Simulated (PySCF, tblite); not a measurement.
# C₅H₉F₃SeSi: geometry, infrared bands and NMR shifts

Wanted: the infrared bands and NMR shifts of C₅H₉F₃SeSi (`C[C@@H]1C[C@H](C(F)(F)F)[Se][SiH2]1`), by calculation.

The runs use tblite 0.8.0 and PySCF 2.14.0, with density-fitted response routines of our own; the level of theory stands in each step. All values are computed, except where a source is named. Atoms count from 0, in the outputs and in this text.

## 1. The starting structure

19 atoms, charge 0, multiplicity 1; geometry from: force field or distance geometry start.

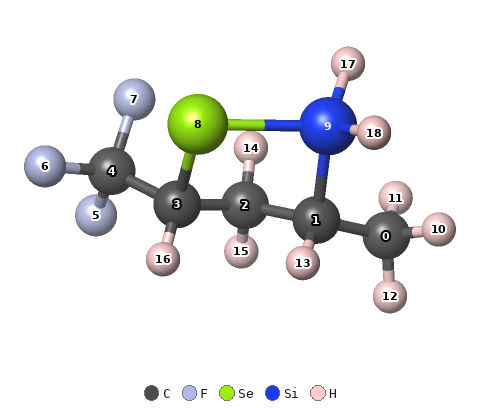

The starting geometry (carbon dark grey, fluorine light blue, selenium green, silicon blue, hydrogen pink), atoms numbered.

## 2. Optimising the geometry with GFN2-xTB

What the job is given:

```
{"job": {"kind": "relax", "xc": "GFN2-xTB", "basis": "xTB"}, "charge": 0, "multiplicity": 1}
C     -2.134000    -1.102800     0.251700
C     -1.070000    -0.181800    -0.228400
C      0.341400    -0.576400     0.214700
C      1.315900     0.286400    -0.535300
C      2.659000     0.083800     0.179200
F      3.067200    -1.235700     0.146300
F      3.649700     0.867100    -0.428900
F      2.478100     0.467200     1.491400
Se     0.841000     2.143000    -0.111800
Si    -1.290300     1.518000     0.582900
H     -3.144700    -0.613100     0.145000
H     -2.050400    -1.422700     1.308500
H     -2.228700    -2.025300    -0.376000
H     -1.065400     0.000200    -1.314300
H      0.436800    -0.372100     1.307100
H      0.473700    -1.652600    -0.008900
H      1.371900     0.102300    -1.612100
H     -1.341000     1.411500     2.040500
H     -2.320000     2.312200    -0.028500
```

Command:

```sh
$ OMP_NUM_THREADS=1 python probes_run.py task.json out
```

The driver reads the jobs from task.json and runs them one after another.

The log of the run:

```text
step      E/eV     max force
  0    -936.60724    2.477
  1    -936.89584    1.263
  2    -937.02510    0.654
  3    -937.06842    0.546
  4    -937.11713    0.411
  5    -937.13438    0.411
  6    -937.16174    0.470
  7    -937.18091    0.443
  8    -937.20034    0.312
  9    -937.21342    0.245
 10    -937.22323    0.275
 11    -937.23085    0.263
 12    -937.23719    0.166
 13    -937.24203    0.151
 14    -937.24603    0.180
 15    -937.24948    0.193
 16    -937.25219    0.121
 17    -937.25419    0.092
 18    -937.25602    0.110
 19    -937.25829    0.161
 20    -937.26122    0.156
 21    -937.26451    0.148
 22    -937.26765    0.132
 23    -937.27046    0.125
 24    -937.27310    0.132
 25    -937.27562    0.113
 26    -937.27778    0.098
 27    -937.27948    0.099
 28    -937.28093    0.114
 29    -937.28242    0.091
 30    -937.28405    0.105
 31    -937.28571    0.089
 32    -937.28728    0.103
 33    -937.28871    0.088
 34    -937.29004    0.091
 35    -937.29146    0.116
 36    -937.29314    0.135
 37    -937.29505    0.147
 38    -937.29686    0.110
 39    -937.29824    0.085
 40    -937.29927    0.081
 41    -937.30019    0.084
 42    -937.30119    0.076
 43    -937.30225    0.090
 44    -937.30326    0.082
 45    -937.30422    0.081
 46    -937.30514    0.076
 47    -937.30596    0.062
 48    -937.30654    0.056
 49    -937.30693    0.056
 50    -937.30729    0.042
 51    -937.30784    0.042
 52    -937.30824    0.037
 53    -937.30854    0.034
 54    -937.30871    0.033
 55    -937.30892    0.037
 56    -937.30926    0.045
 57    -937.30975    0.057
 58    -937.31025    0.051
 59    -937.31064    0.052
 60    -937.31099    0.057
 61    -937.31145    0.058
 62    -937.31205    0.055
 63    -937.31264    0.052
 64    -937.31306    0.048
 65    -937.31339    0.048
 66    -937.31374    0.050
 67    -937.31414    0.048
 68    -937.31458    0.046
 69    -937.31498    0.050
 70    -937.31535    0.061
 71    -937.31572    0.048
 72    -937.31607    0.041
 73    -937.31641    0.025
 74    -937.31654    0.025
 75    -937.31671    0.031
 76    -937.31681    0.030
 77    -937.31689    0.027
 78    -937.31696    0.023
 79    -937.31706    0.026
 80    -937.31719    0.034
 81    -937.31731    0.029
 82    -937.31739    0.017
 83    -937.31744    0.016
 84    -937.31750    0.016
 85    -937.31756    0.019
 86    -937.31761    0.015
 87    -937.31764    0.012
 88    -937.31765    0.007
```

Hardware: 1 thread of Arm Neoverse N1, shared host.

Relaxation path: (not every step is listed)

| step | energy from step 0 (eV) | largest force (eV/Å) |
| --- | --- | --- |
| 0 | 0.0000 | 2.4768 |
| 1 | -0.2886 | 1.2630 |
| 2 | -0.4179 | 0.6541 |
| 3 | -0.4612 | 0.5458 |
| 4 | -0.5099 | 0.4106 |
| 5 | -0.5271 | 0.4108 |
| 6 | -0.5545 | 0.4700 |
| 7 | -0.5737 | 0.4429 |
| 8 | -0.5931 | 0.3123 |
| 15 | -0.6422 | 0.1925 |
| 22 | -0.6604 | 0.1321 |
| 29 | -0.6752 | 0.0906 |
| 36 | -0.6859 | 0.1346 |
| 43 | -0.6950 | 0.0898 |
| 50 | -0.7000 | 0.0419 |
| 57 | -0.7025 | 0.0568 |
| 64 | -0.7058 | 0.0475 |
| 71 | -0.7085 | 0.0481 |
| 78 | -0.7097 | 0.0229 |
| 83 | -0.7102 | 0.0157 |
| 84 | -0.7103 | 0.0157 |
| 85 | -0.7103 | 0.0187 |
| 86 | -0.7104 | 0.0150 |
| 87 | -0.7104 | 0.0121 |
| 88 | -0.7104 | 0.0071 |

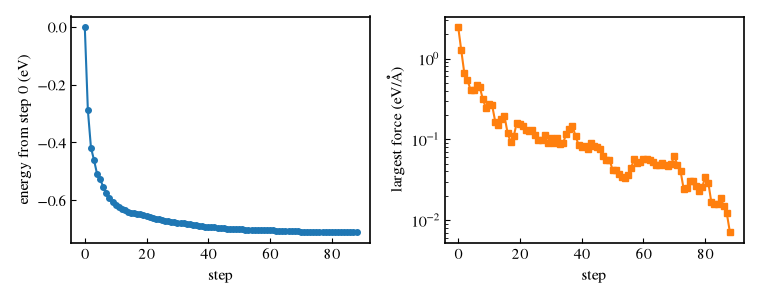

Energy and force, step by step.

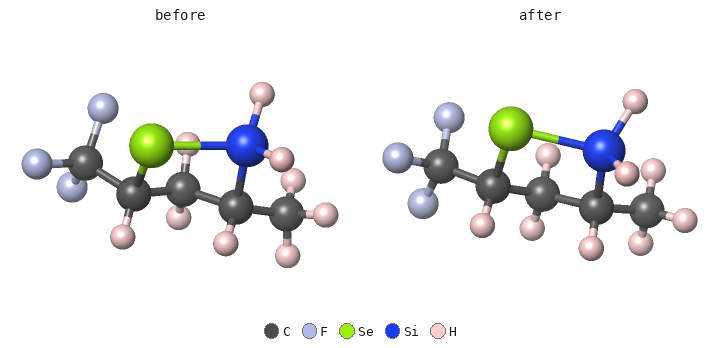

The geometry before (left) and after (right).

Close pairs (by a distance rule), those that changed most:

| bond | before (Å) | after (Å) | change (Å) |
| --- | --- | --- | --- |
| C4–F6 | 1.402 | 1.339 | -0.063 |
| Se8–Si9 | 2.327 | 2.284 | -0.043 |
| C0–H10 | 1.128 | 1.087 | -0.041 |
| C4–F7 | 1.379 | 1.338 | -0.041 |
| C0–C1 | 1.487 | 1.523 | +0.036 |
| C4–F5 | 1.382 | 1.347 | -0.034 |
| C0–H12 | 1.120 | 1.089 | -0.031 |
| C3–Se8 | 1.963 | 1.992 | +0.029 |

The end geometry stands in the next job.

## 3. Vibrational analysis with GFN2-xTB

What the job is given:

```
{"job": {"kind": "ir", "xc": "GFN2-xTB", "basis": "xTB"}, "charge": 0, "multiplicity": 1}
C     -2.162836    -1.133574     0.398464
C     -1.125673    -0.184674    -0.187642
C      0.292540    -0.632706     0.156742
C      1.313825     0.381792    -0.335044
C      2.706866     0.050445     0.139004
F      3.128528    -1.141354    -0.326987
F      3.607432     0.953735    -0.267133
F      2.795474    -0.015537     1.472814
Se     0.895972     2.209240     0.338006
Si    -1.309265     1.621796     0.429630
H     -3.166529    -0.808890     0.137079
H     -2.086559    -1.166790     1.482680
H     -2.019900    -2.143206     0.016279
H     -1.229896    -0.193159    -1.278370
H      0.390325    -0.741379     1.241137
H      0.513954    -1.603884    -0.296513
H      1.343309     0.429769    -1.428965
H     -1.782434     1.694170     1.810496
H     -2.114937     2.433458    -0.478812
```

The log of the run:

```text
mode    cm-1     km/mol
  1      42.0      0.59
  2      48.8      0.19
  3     102.9      1.78
  4     108.7      1.26
  5     192.7      3.65
  6     225.1      0.28
  7     232.3      0.53
  8     256.7      0.71
  9     281.0      4.40
 10     326.8      6.22
 11     344.8     12.70
 12     398.1     12.78
 13     438.3      6.76
 14     464.0      2.96
 15     486.9     56.47
 16     509.3      9.53
 17     536.2      4.59
 18     606.8     33.27
 19     622.5     15.81
 20     634.0    262.19
 21     669.5    150.48
 22     755.0    263.68
 23     851.1     20.56
 24     928.0      7.96
 25     954.1      2.52
 26    1016.1     12.94
 27    1026.1    232.80
 28    1058.1    103.45
 29    1063.9    132.57
 30    1098.9      8.97
 31    1115.9     11.09
 32    1148.0     10.14
 33    1181.9    119.62
 34    1201.7     79.04
 35    1244.5     49.16
 36    1273.5      1.29
 37    1296.5     13.24
 38    1343.3      3.97
 39    1420.8      2.85
 40    1479.6      5.55
 41    1501.5      2.24
 42    1505.0      7.31
 43    2272.3    243.20
 44    2280.4    220.22
 45    2920.3     25.46
 46    2925.6     12.99
 47    2950.6     31.48
 48    2967.0     17.14
 49    3017.8     34.59
 50    3036.4     28.63
 51    3046.2     18.43
```

The strongest bands and the atoms that carry them (share of the mass-weighted mode):

| cm⁻¹ | km/mol | atoms |
| --- | --- | --- |
| 634 | 262.2 | H17 40 %, H18 24 % |
| 670 | 150.5 | Si9 28 %, C1 25 % |
| 755 | 263.7 | H18 48 %, H17 46 % |
| 1026 | 232.8 | C4 52 %, H16 16 %, F5 14 % |
| 1064 | 132.6 | C4 36 %, F6 14 %, C2 13 %, C3 11 % |
| 1182 | 119.6 | C4 48 %, H16 30 % |
| 2272 | 243.2 | H17 95 % |
| 2280 | 220.2 | H18 95 % |

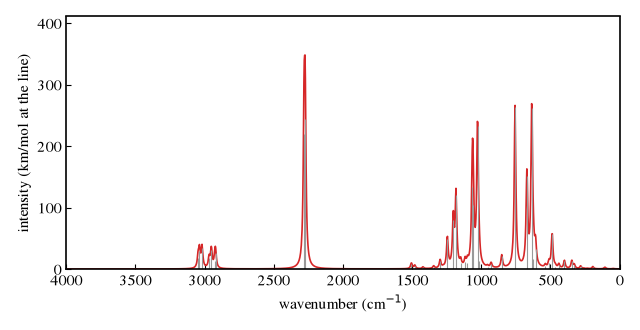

The infrared spectrum from these modes, unscaled. Lines are broadened to a width of 14 cm⁻¹ (Lorentzian).

## 4. Shielding tensors: PBE0/pcSseg-1

The job, as its differences from that of step 3:

```diff
@@ -1,2 +1,2 @@
-{"job": {"kind": "ir", "xc": "GFN2-xTB", "basis": "xTB"}, "charge": 0, "multiplicity": 1}
+{"job": {"kind": "nmr", "xc": "PBE0", "basis": "pcSseg-1"}, "charge": 0, "multiplicity": 1}
 C     -2.162836    -1.133574     0.398464
```

With the program's defaults for keys left out, this is: GIAO PBE0/pcSseg-1 NMR shielding, non-relativistic, gas phase.

The log of the run:

```text
coarse grid: 77792 points
cycle   1  E = -3185.1862106462  dE =  3.876e-01  |g| = 1.107e+00  |ddm| = 4.105e+00
cycle   2  E = -3185.0531504813  dE =  1.331e-01  |g| = 1.373e+00  |ddm| = 1.229e+00
cycle   3  E = -3185.3366784450  dE = -2.835e-01  |g| = 1.852e-01  |ddm| = 8.107e-01
cycle   4  E = -3185.3412053116  dE = -4.527e-03  |g| = 5.786e-02  |ddm| = 1.623e-01
cycle   5  E = -3185.3418190016  dE = -6.137e-04  |g| = 1.803e-02  |ddm| = 6.640e-02
cycle   6  E = -3185.3419055086  dE = -8.651e-05  |g| = 3.205e-03  |ddm| = 2.140e-02
cycle   7  E = -3185.3419080028  dE = -2.494e-06  |g| = 1.307e-03  |ddm| = 4.838e-03
final grid: 164200 points
cycle   8  E = -3185.3418051263  dE =  1.599e-07  |g| = 1.622e-03  |ddm| = 3.376e-03
cycle   9  E = -3185.3418046761  dE =  4.501e-07  |g| = 2.159e-03  |ddm| = 3.900e-03
cycle  10  E = -3185.3418056923  dE = -1.016e-06  |g| = 1.651e-04  |ddm| = 2.281e-03
cycle  11  E = -3185.3418056986  dE = -6.315e-09  |g| = 1.548e-05  |ddm| = 1.620e-04
cycle  12  E = -3185.3418056987  dE = -6.094e-11  |g| = 4.815e-06  |ddm| = 2.142e-05
converged SCF energy = -3185.3418056987

GIAO shielding tensors (ppm)
atom      isotropic    diamagn.    paramagn.     s11        s22        s33       span
  0 C      168.649     243.997     -75.348    156.451    162.323    187.174     30.723
  1 C      156.951     251.510     -94.559    132.185    160.739    177.930     45.745
  2 C      144.514     250.719    -106.205    118.584    152.041    162.918     44.334
  3 C      128.963     248.792    -119.829     87.273    143.886    155.729     68.457
  4 C       51.283     245.711    -194.428     44.654     50.281     58.915     14.261
  5 F      255.495     473.994    -218.499    164.746    257.843    343.894    179.148
  6 F      246.461     470.718    -224.258    162.301    242.257    334.824    172.523
  7 F      267.135     474.674    -207.539    184.816    274.533    342.056    157.239
  8 Se    1883.568    3001.077   -1117.509   1426.114   1572.882   2651.707   1225.593
  9 Si     357.440     879.771    -522.332    308.501    352.772    411.046    102.545
 10 H       30.261      27.779       2.482     24.902     27.718     38.164     13.262
 11 H       30.573      29.275       1.298     26.217     28.964     36.538     10.321
 12 H       30.095      28.756       1.340     24.809     27.726     37.751     12.942
 13 H       30.033      32.778      -2.744     25.736     28.660     35.704      9.968
 14 H       30.041      33.141      -3.100     25.441     31.136     33.547      8.106
 15 H       29.380      32.745      -3.365     23.197     29.590     35.354     12.157
 16 H       27.768      31.591      -3.823     24.188     25.445     33.671      9.483
 17 H       26.892      28.733      -1.841     22.884     24.432     33.359     10.476
 18 H       26.675      28.526      -1.851     22.403     24.102     33.520     11.117
```

It took 2 min on 1 thread of Arm Neoverse N1, shared host; peak memory 1.1 GiB.

The references, computed at this level on geometries of the same kind, shield at (ppm): 1H TMS 31.72, 13C TMS 186.9, 29Si TMS 349.2, 19F CFCl3 170.9, 77Se Me2Se 1758. Their shielding less the atom's gives the shift. The references are single molecules in the gas phase, so shifts against H2O, NH3, PH3, H3PO4 or CFCl3 are not on the usual liquid scales and can be off by tens of ppm. Atoms listed in one row are averaged.

| atoms | environment | σ (ppm) | δ (ppm) |
| --- | --- | --- | --- |
| C4 | CF3 carbon | 51.3 | 135.6 |
| C3 | sp3 CH bonded to Se | 129.0 | 58.0 |
| C2 | sp3 CH2 in a ring | 144.5 | 42.4 |
| C1 | sp3 CH bonded to Si | 157.0 | 30.0 |
| C0 | methyl carbon | 168.6 | 18.3 |
| H18 | hydrogen on a silicon bonded to C, Se, in a 5-membered ring | 26.67 | 5.04 |
| H17 | hydrogen on a silicon bonded to C, Se, in a 5-membered ring | 26.89 | 4.83 |
| H16 | hydrogen on an sp3 CH bonded to Se | 27.77 | 3.95 |
| H15 | hydrogen on an sp3 CH2 in a ring | 29.38 | 2.34 |
| H13 | hydrogen on an sp3 CH bonded to Si | 30.03 | 1.68 |
| H14 | hydrogen on an sp3 CH2 in a ring | 30.04 | 1.68 |
| H10, H11, H12 | hydrogen on a methyl carbon | 30.31 | 1.41 |
| F5, F6, F7 | fluorine of a CF3 group | 256.4 | -85.4 |
| Se8 | selenium bonded to C, Si, in a 5-membered ring | 1884 | -125 |
| Si9 | silicon bonded to C, Se, 2 H, in a 5-membered ring | 357.4 | -8.3 |

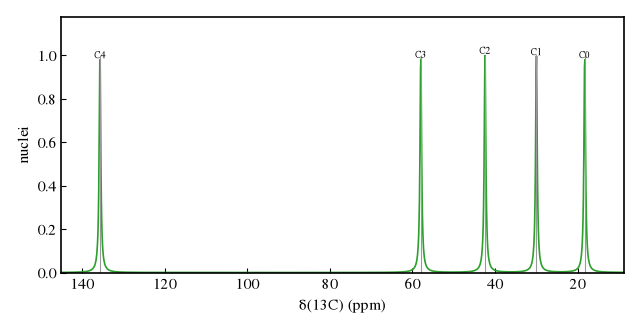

13C lines at the computed shifts, without couplings. Lines are broadened to a width of 0.47 ppm (Lorentzian).

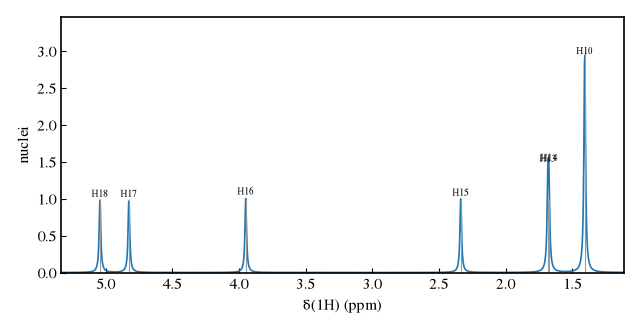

1H lines at the computed shifts, without couplings. Lines are broadened to a width of 0.01 ppm (Lorentzian).

The run also stored atomic charges by several schemes (e):

| atoms | Mulliken | IAO | Hirshfeld | ESP fit |
| --- | --- | --- | --- | --- |
| C0 | -0.19 | -0.41 | -0.12 | -0.53 |
| C1 | -0.59 | -0.35 | -0.10 | -0.10 |
| C2 | -0.13 | -0.26 | -0.08 | -0.05 |
| C3 | -0.44 | -0.25 | -0.06 | -0.79 |
| C4 | 0.89 | 0.81 | 0.25 | 0.72 |
| F5, F6, F7 | -0.27 | -0.28 | -0.09 | -0.19 |
| Se8 | -0.28 | -0.11 | -0.06 | -0.12 |
| Si9 | 0.69 | 0.62 | 0.30 | 0.45 |

ESP fit charges:

C0 -0.53; C1 -0.10; C2 -0.05; C3 -0.79; C4 0.72; F5 -0.21; F6 -0.16; F7 -0.20; Se8 -0.12; Si9 0.45; H10 0.16; H11 0.14; H12 0.14; H13 0.12; H14 0.13; H15 0.15; H16 0.32; H17 -0.07; H18 -0.11

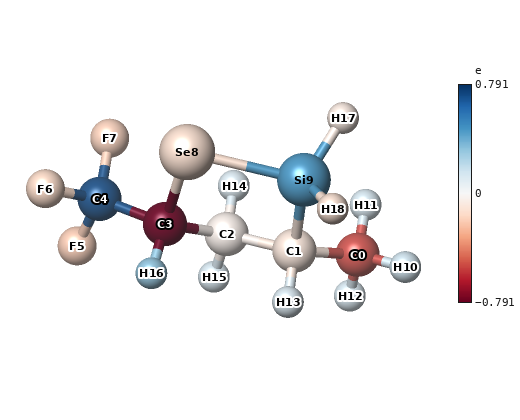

ESP fit charges, as colours on the atoms.

Mayer bond orders: C0–C1 1.05, C1–C2 1.00, C2–C3 0.95, C3–C4 0.96, C4–F5 0.98, C4–F6 1.00, C4–F7 1.01, C3–Se8 1.00, Se8–Si9 0.94, Si9–C1 0.88.

Ring of atoms C1, C2, C3, Se8, Si9: NICS(0) -7.3, NICS(1) -4.4, NICS(1)zz 0.0 ppm (means of both faces).

## 5. Outcome

```
                                                                 quantity                                         value
                                strongest single infrared mode (GFN2-xTB)                          755 cm⁻¹, 264 km/mol
                                             zero-point energy (GFN2-xTB)                                 82.1 kcal/mol
                                   13C shifts against TMS (PBE0/pcSseg-1)             135.6, 58.0, 42.4, 30.0, 18.3 ppm
   1H shifts against TMS (PBE0/pcSseg-1, means over atoms taken as alike)  5.04, 4.83, 3.95, 2.34, 1.68, 1.68, 1.41 ppm
19F shifts against CFCl3 (PBE0/pcSseg-1, means over atoms taken as alike)                                     -85.4 ppm
                                77Se shifts against Me2Se (PBE0/pcSseg-1)                                      -125 ppm
                                  29Si shifts against TMS (PBE0/pcSseg-1)                                      -8.3 ppm
```

**Reading.** Over 88 steps the energy fell by 0.710 eV; of the close pairs, C4–F6 changed most, 1.402 to 1.339 Å. All 51 modes are real, so the xTB geometry is a minimum. The strongest single mode, at 755 cm⁻¹, moves mainly H18 and H17. Unscaled tight-binding wavenumbers are off by several per cent, some by more. Its intensities can rank the bands wrongly. At PBE0/pcSseg-1: Shielding is most anisotropic at Se8 (span 1226 ppm, paramagnetic term -1118 ppm). Spin-orbit coupling is left out, which matters for shieldings and couplings at and beside the heavy atoms.
